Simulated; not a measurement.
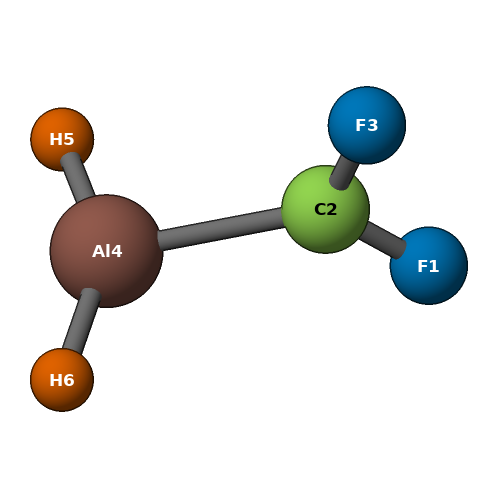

The questions are on Mulliken charges. The species has charge +1 and is a spin singlet. The geometry was computed by an optimisation with PBE0-D4/def2-TZVP. No frequency run is at hand to confirm it as a minimum. Level of theory: RKS PBE0-D4/def2-TZVP.

Give the Mulliken charges atom by atom.

| atom | value (e) |
| --- | --- |
| F1 | 0.03 |
| C2 | 0.35 |
| F3 | 0.03 |
| Al4 | 0.52 |
| H5 | 0.03 |
| H6 | 0.03 |

Mulliken values depend strongly on the basis set and can even reverse the polarity of a bond.

Cost: the PBE0-D4/def2-TZVP run behind this (6 atoms in its input) needed 16 s (wall time) on 2 threads of Intel Xeon Platinum 8488C. The host was shared, and the program was a development build.
